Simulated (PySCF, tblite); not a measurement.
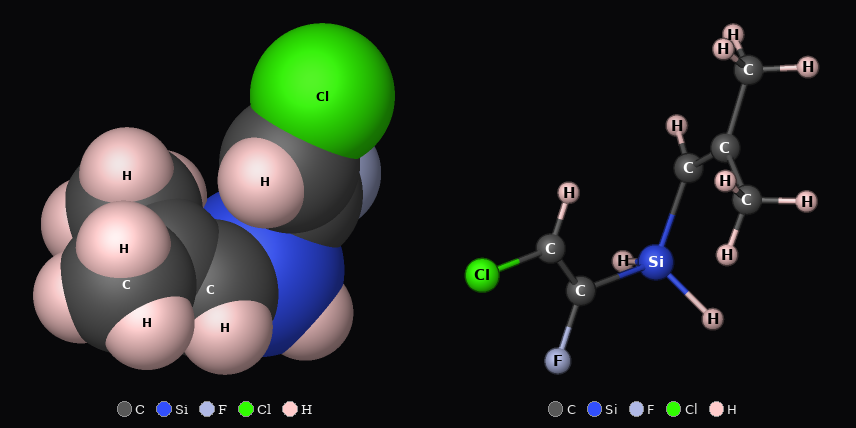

Two views of one molecule.

Computed geometry: GFN2-xTB optimisation. A GFN2-xTB frequency run at this geometry shows a minimum.

Describe the molecule.

The molecule is C6H10ClFSi. SMILES: `CC(C)=C[SiH2]/C(F)=C/Cl`. It has no ring. Among its groups: alkene, C–F bond, C–Cl bond, Si–H bond. The point group is C1. Coordination: 2 C tetrahedral; 4 C trigonal planar; 1 Si tetrahedral.

The parts below concern this one geometry. Atoms keep their numbers from picture to picture.

## Geometry

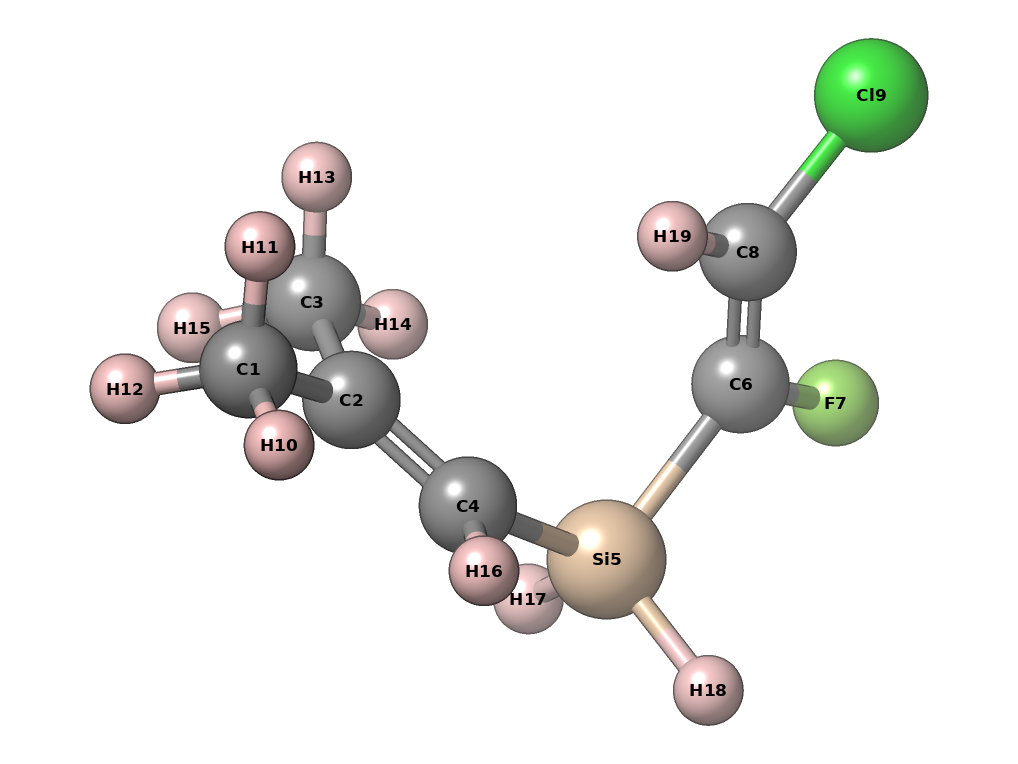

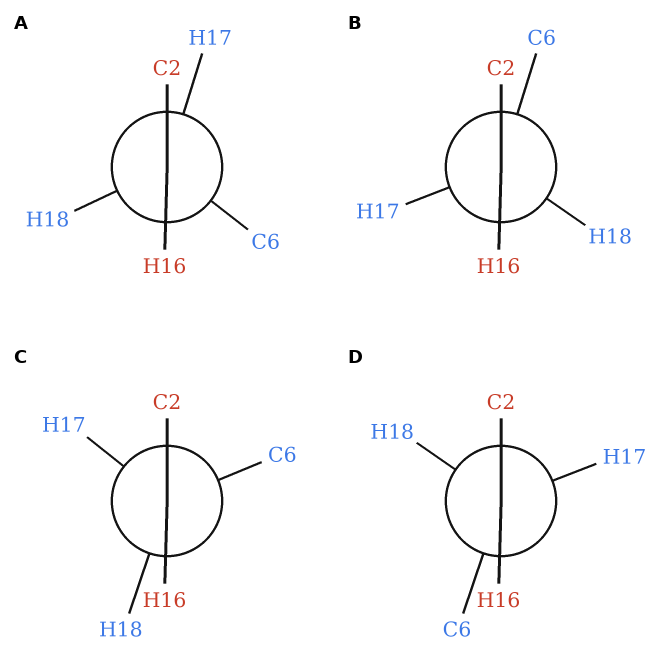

Depth is shown by fading: the farther an atom, the more it takes the colour of the background. Bonds that would overlap in a projection are set slightly apart. A GFN2-xTB frequency run at this geometry shows a minimum.

Which Newman projection shows the view along C4–Si5, with C4 in front?

C. The torsion angle C2–C4–Si5–C6 is 68°, synclinal (gauche).

## NMR shielding

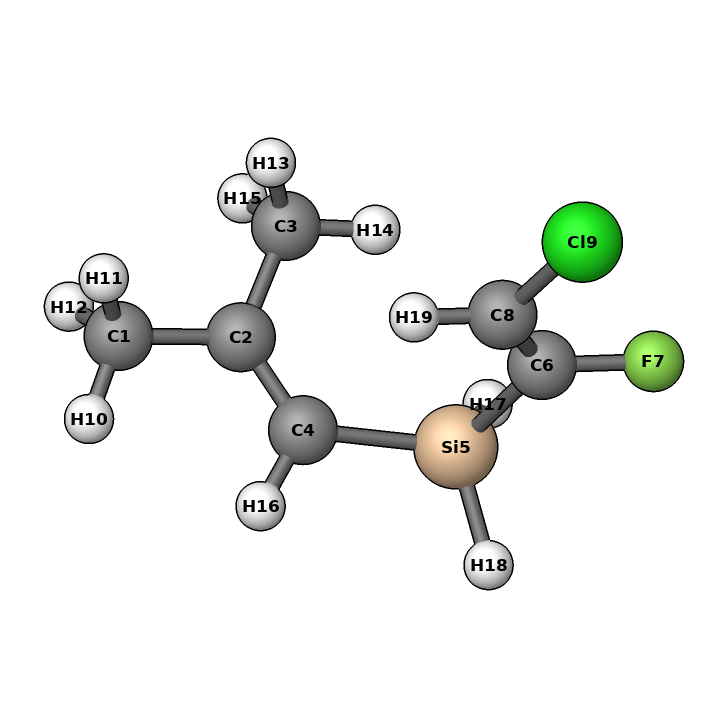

A GFN2-xTB frequency run at this geometry shows a minimum. Level of theory: GIAO PBE0/pcSseg-1 NMR shielding, non-relativistic, gas phase (PySCF 2.14.0). Principal shieldings σ11 ≤ σ22 ≤ σ33, span Ω = σ33 − σ11, skew κ = 3(σiso − σ22)/Ω.

Give the shielding tensors of the F atoms.

| atom | σ11 | σ22 | σ33 | σiso | Ω | κ |
| --- | --- | --- | --- | --- | --- | --- |
| F7 | 158.8 | 248.5 | 441.9 | 283.1 | 283.1 | 0.37 |

Shieldings and span in ppm.

## Electronic properties

A GFN2-xTB frequency run at this geometry shows a minimum. Method: PBE0/pcSseg-1, gas phase (PySCF 2.14.0).

What is the HOMO energy (Kohn–Sham orbital)?

−7.28 eV.

Estimate the dipole moment.

3.79 D.

Estimate the LUMO energy (Kohn–Sham orbital).

−0.66 eV.

## Charges

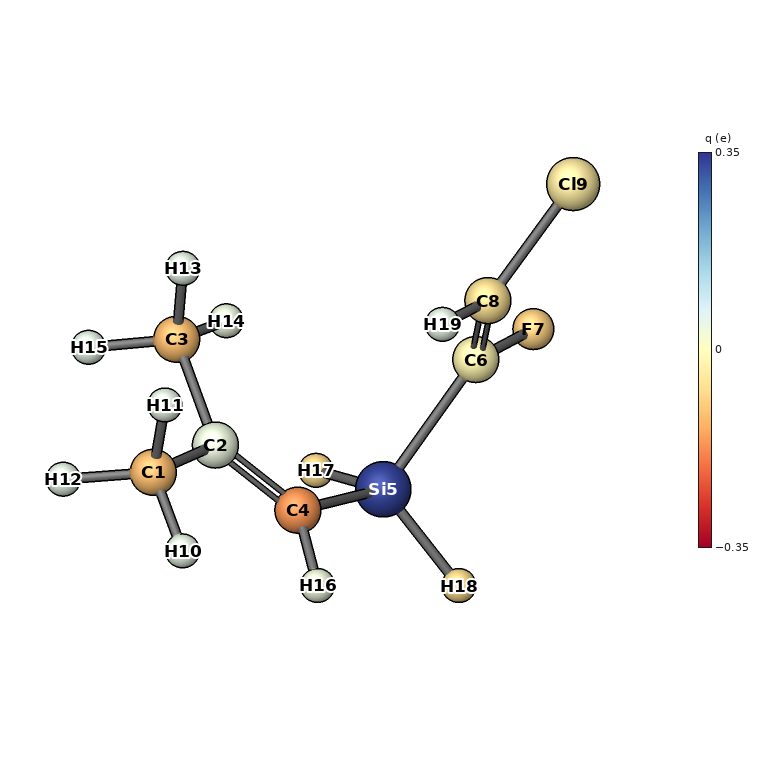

Atoms are coloured by their Hirshfeld charges. A GFN2-xTB frequency run at this geometry shows a minimum. Level of theory: PBE0/pcSseg-1, gas phase (PySCF 2.14.0).

Which atom carries the highest charge (most positive or least negative)?

Si5 (0.33 e).

And the lowest?

C4 (−0.16 e).

Give the Hirshfeld charges atom by atom.

| atom | value (e) |
| --- | --- |
| C1 | −0.11 |
| C2 | 0.04 |
| C3 | −0.11 |
| C4 | −0.16 |
| Si5 | 0.33 |
| C6 | −0.02 |
| F7 | −0.09 |
| C8 | −0.06 |
| Cl9 | −0.04 |
| H10 | 0.05 |
| H11 | 0.05 |
| H12 | 0.05 |
| H13 | 0.05 |
| H14 | 0.04 |
| H15 | 0.05 |
| H16 | 0.04 |
| H17 | −0.07 |
| H18 | −0.07 |
| H19 | 0.05 |

The geometry is semi-empirical. Around Si such bond lengths and angles can be off by a tenth of an ångström or more and by several degrees, and values that hang on the shape move with them.

Wall-clock with 19 atoms in the input: PBE0/pcSseg-1 NMR shielding in PySCF, 45 s, on one thread of Arm Neoverse V2. The hosts were shared with other jobs.
